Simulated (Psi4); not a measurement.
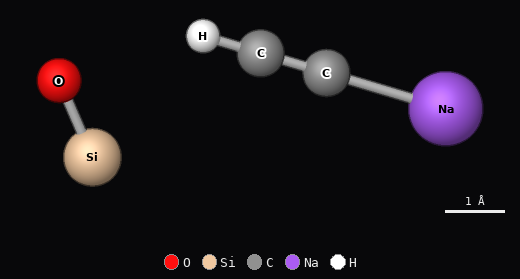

The input geometry (ball-and-stick view, seen at a tilt). Sticks mark near contacts. Bond lengths as drawn: C–C 1.22 Å, C–H 1.07 Å, C–Na 2.21 Å and O–Si 1.51 Å.

**Interaction calculation of C₂HNaOSi (part 1 of 2)**

- system: C₂HNaOSi
- method: SVWN-RPA/def2-SVPD, RKS (Psi4 1.11)

Input (input.in):
```
memory 1600 mb

molecule {
  0 1
  O     -0.640700     0.231500    -0.324000
  Si     0.640700    -0.231500     0.324000
  --
  0 1
  C      1.873030     2.320920    -1.577890
  C      3.039410     2.644200    -1.746750
  Na     5.151390     3.229590    -2.052720
  H      0.854160     2.038420    -1.431030
  symmetry c1
  no_reorient
  no_com
}

set reference rks

energy_value = energy('svwn/def2-SVPD', bsse_type='cp')
```

Machine: 1 thread of AMD EPYC (Zen 3), 192 GiB of memory available, shared host.

Launched with:
```bash
psi4 input.in input.out -n 1
```

Log:
```
Psi4 1.11 release

  //>>>>>>>>>>>>>>>>>>>>>>>>>>>>>>>>>>>//
  //   ManyBody Setup: N-Body Levels 2 //
  //<<<<<<<<<<<<<<<<<<<<<<<<<<<<<<<<<<<//

    Model chemistry "(auto)" (§A):          3
        Number of 1-body computations:      2 (nocp: 0, cp: 2, vmfc_compute: 0)
        Number of 2-body computations:      1 (nocp: 0, cp: 1, vmfc_compute: 0)

    -----------------------------------------------------------------------
                               Psi4 1.11 release

    h
    h
    h

    -----------------------------------------------------------------------

    Memory:     1.5 GiB
    Threads:    1
                ecpint, einsums, f̶o̶r̶t̶e̶, gauxc, gcp, g̶d̶m̶a̶, geometric, g̶p̶u̶_̶d̶f̶c̶c̶,
                i̶n̶t̶e̶g̶r̶a̶t̶o̶r̶x̶x̶, i̶p̶i̶, libefp, m̶d̶i̶, m̶p̶2̶d̶, m̶r̶c̶c̶, ooo,
                o̶p̶e̶n̶f̶e̶r̶m̶i̶o̶n̶p̶s̶i̶4̶, pcmsolver, p̶s̶i̶4̶f̶o̶c̶k̶c̶i̶, p̶s̶i̶x̶a̶s̶,
                p̶y̶e̶i̶n̶s̶u̶m̶s̶, r̶e̶s̶p̶, s̶i̶m̶i̶n̶t̶, s̶n̶s̶m̶p̶2̶,
                v̶2̶r̶d̶m̶_̶c̶a̶s̶s̶c̶f̶

   => Loading Basis Set <=

    Name: DEF2-SVPD
    Role: ORBITAL
    Keyword: BASIS

         ---------------------------------------------------------
                                   SCF
                              RKS Reference
                        1 Threads,   1525 MiB Core
         ---------------------------------------------------------

  ==> Geometry <==

    Molecular point group: c1
    Full point group: C1

    Geometry (in Bohr), charge = 0, multiplicity = 1:

       Center              X                  Y                   Z               Mass
    ------------   -----------------  -----------------  -----------------  -----------------
      Gh(O)          -1.210747528581     0.437471598043    -0.612271264648    15.994914619570
      Gh(SI)          1.210747528581    -0.437471598043     0.612271264648    27.976926534650
         C            3.539513724766     4.385903159098    -2.981779956099    12.000000000000
         C            5.743652482978     4.996813820936    -3.300879109644    12.000000000000
         NA           9.734716265422     6.103040597517    -3.879078612250    22.989769282000
         H            1.614128467321     3.852055528656    -2.704254777314     1.007825032230

  Running in c1 symmetry.

  Rotational constants: A =      0.41221  B =      0.01291  C =      0.01252 [cm^-1]
  Rotational constants: A =  12357.70829  B =    386.95943  C =    375.31597 [MHz]
  Nuclear repulsion =   47.193425204691401

  Charge       = 0
  Multiplicity = 1
  Electrons    = 24
  Nalpha       = 12
  Nbeta        = 12

  ==> Algorithm <==

  SCF Algorithm Type is DF.
  DIIS enabled.
  MOM disabled.
  Fractional occupation disabled.
  Guess Type is SAD.
  Energy threshold   = 1.00e-06
  Density threshold  = 1.00e-06
  Integral threshold = 1.00e-12

  ==> Primary Basis <==

  Basis Set: DEF2-SVPD
    Blend: DEF2-SVPD
    Number of shells: 47
    Number of basis functions: 113
    Number of Cartesian functions: 122
    Spherical Harmonics?: true
    Max angular momentum: 2

  ==> DFT Potential <==

   => LibXC <=

    Version 7.1.2

   => Composite Functional: SVWN <=

    Slater exchange
    Vosko, Wilk & Nusair (VWN5_RPA)

    Deriv               =              1
    GGA                 =          FALSE
    Meta                =          FALSE

    Exchange Hybrid     =          FALSE
    MP2 Hybrid          =          FALSE

   => Exchange Functionals <=

    1.0000         XC_LDA_X

   => Correlation Functionals <=

    1.0000   XC_LDA_C_VWN_RPA

   => LibXC Density Thresholds  <==

    XC_LDA_C_VWN_RPA:  1.00E-15
    XC_LDA_X:  1.00E-15

   => Molecular Quadrature <=

    Radial Scheme          =       TREUTLER
    Pruning Scheme         =           NONE
    Nuclear Scheme         =       TREUTLER

    Blocking Scheme        =         OCTREE
    BS radius alpha        =              1
    Pruning alpha          =              1
    Radial Points          =             75
    Spherical Points       =            302
    Total Points           =         131258
    Total Blocks           =           1069
    Max Points             =            255
    Max Functions          =            110
    Weights Tolerance      =       1.00E-15

   => Loading Basis Set <=

    Name: (DEF2-SVPD AUX)
    Role: JKFIT
    Keyword: DF_BASIS_SCF

  ==> Integral Setup <==

  DFHelper Memory: AOs need 0.049 GiB; user supplied 1.032 GiB.
  SCF_SUBTYPE=INCORE selected. In-core MEM_DF algorithm will be used.
  Using in-core AOs.

  ==> MemDFJK: Density-Fitted J/K Matrices <==

    J tasked:                   Yes
    K tasked:                    No
    wK tasked:                   No
    Memory [MiB]:              1056
    Algorithm:                 Core
    Schwarz Cutoff:           1E-12
    Mask sparsity (%):       3.5555
    Fitting Condition:        1E-10

   => Auxiliary Basis Set <=

  Basis Set: (DEF2-SVPD AUX)
    Blend: DEF2-UNIVERSAL-JKFIT
    Number of shells: 153
    Number of basis functions: 485
    Number of Cartesian functions: 583
    Spherical Harmonics?: true
    Max angular momentum: 4

  Cached 100.0% of DFT collocation blocks in 0.085 [GiB].

  Minimum eigenvalue in the overlap matrix is 8.4320933261E-05.
  Reciprocal condition number of the overlap matrix is 1.2330437058E-05.
    Using symmetric orthogonalization.

  ==> Pre-Iterations <==

  SCF Guess: Superposition of Atomic Densities via on-the-fly atomic UHF (no occupation information).

   -------------------------
    Irrep   Nso     Nmo
   -------------------------
     A        113     113
   -------------------------
    Total     113     113
   -------------------------

  ==> Iterations <==

                           Total Energy        Delta E     RMS |[F,P]|

   @DF-RKS iter SAD:  -237.25434465087801   -2.37254e+02   0.00000e+00
   @DF-RKS iter   1:  -237.42953063666718   -1.75186e-01   6.67010e-03 DIIS/ADIIS
   @DF-RKS iter   2:  -233.57116386944642    3.85837e+00   1.68010e-02 DIIS/ADIIS
   @DF-RKS iter   3:  -237.74022129137327   -4.16906e+00   3.21357e-03 DIIS/ADIIS
   @DF-RKS iter   4:  -237.61071501761302    1.29506e-01   5.32830e-03 DIIS/ADIIS
   @DF-RKS iter   5:  -237.81832922136840   -2.07614e-01   2.62142e-04 DIIS/ADIIS
   @DF-RKS iter   6:  -237.81904291603689   -7.13695e-04   5.43975e-05 DIIS
   @DF-RKS iter   7:  -237.81906643893291   -2.35229e-05   4.06473e-06 DIIS
   @DF-RKS iter   8:  -237.81906654969177   -1.10759e-07   1.04062e-06 DIIS
   @DF-RKS iter   9:  -237.81906655834646   -8.65469e-09   2.77696e-07 DIIS
  Energy and wave function converged.

  ==> Post-Iterations <==

   Electrons on quadrature grid:
      Ntotal   =   23.9999956716 ; deviation = -4.328e-06

    Orbital Energies [Eh]
    ---------------------

    Doubly Occupied:

       1A    -37.746884     2A     -9.730040     3A     -9.718315
       4A     -2.086827     5A     -1.086380     6A     -1.086359
       7A     -1.082752     8A     -0.590767     9A     -0.424659
      10A     -0.224593    11A     -0.199130    12A     -0.198768

    Virtual:

      13A     -0.079189    14A     -0.017357    15A     -0.017267
      16A      0.011331    17A      0.028634    18A      0.035384
      19A      0.036571    20A      0.044607    21A      0.079441
      22A      0.079950    23A      0.080626    24A      0.096375
      25A      0.126121    26A      0.130009    27A      0.140619
      28A      0.164275    29A      0.172088    30A      0.198079
      31A      0.203815    32A      0.209866    33A      0.218623
      34A      0.226415    35A      0.233643    36A      0.247264
      37A      0.260641    38A      0.263627    39A      0.284844
      40A      0.296505    41A      0.303662    42A      0.307229
      43A      0.318233    44A      0.322384    45A      0.335331
      46A      0.350389    47A      0.391607    48A      0.396907
      49A      0.401773    50A      0.406304    51A      0.425755
      52A      0.444474    53A      0.454194    54A      0.456495
      55A      0.457920    56A      0.502100    57A      0.527111
      58A      0.619970    59A      0.653789    60A      0.676535
      61A      0.694665    62A      0.735776    63A      0.756872
      64A      0.790028    65A      0.808433    66A      0.814666
      67A      0.865946    68A      0.871128    69A      0.919147
      70A      0.950900    71A      1.009502    72A      1.014782
      73A      1.041700    74A      1.092308    75A      1.121481
      76A      1.194868    77A      1.220296    78A      1.304589
      79A      1.334989    80A      1.352140    81A      1.383819
      82A      1.464262    83A      1.524828    84A      1.540372
      85A      1.610166    86A      1.627492    87A      1.701417
      88A      1.713622    89A      1.836600    90A      1.873317
      91A      1.965238    92A      2.017814    93A      2.030344
      94A      2.168034    95A      2.435758    96A      2.704071
      97A      2.711668    98A      2.722578    99A      3.667290
     100A      4.395990   101A      4.435392   102A      4.461940
     103A      4.476758   104A      4.489442   105A      5.265458
     106A      5.551409   107A      5.667414   108A      5.943878
     109A     13.998597   110A     14.099216   111A     14.793754
     112A     34.659610   113A    103.727111

    Final Occupation by Irrep:
              A
    DOCC [    12 ]
    NA   [    12 ]
    NB   [    12 ]

  @DF-RKS Final Energy:  -237.81906655834646

   => Energetics <=

    Nuclear Repulsion Energy =             47.1934252046914011
    One-Electron Energy =                -424.8686839456343591
    Two-Electron Energy =                 164.3107895575833766
    DFT Exchange-Correlation Energy =     -24.4545973749868608
    Empirical Dispersion Energy =           0.0000000000000000
    VV10 Nonlocal Energy =                  0.0000000000000000
    Total Energy =                       -237.8190665583464636

Computation Completed

Properties will be evaluated at   0.000000,   0.000000,   0.000000 [a0]

Properties computed using the SCF density matrix

 Multipole Moments:

 ------------------------------------------------------------------------------------
     Multipole            Electronic (a.u.)      Nuclear  (a.u.)        Total (a.u.)
 ------------------------------------------------------------------------------------

 L = 1.  Multiply by 2.5417464519 to convert [e a0] to [Debye]
 Dipole X            :       -161.6394960          164.3950046            2.7555086
 Dipole Y            :       -126.5073670          127.2818040            0.7744370
 Dipole Z            :         82.6616737          -83.0700739           -0.4084002
 Magnitude           :                                                    2.8912577

 ------------------------------------------------------------------------------------

	total time  =          5 seconds =       0.08 minutes

    Psi4 run time: 0:00:05.74

    -----------------------------------------------------------------------
                               Psi4 1.11 release

    h
    h
    h

    -----------------------------------------------------------------------
```

The Psi4 run behind this (6 atoms in its input) needed 20 s (wall time) on one thread of AMD EPYC 7R43 (Zen 3). The machine was shared with other jobs.
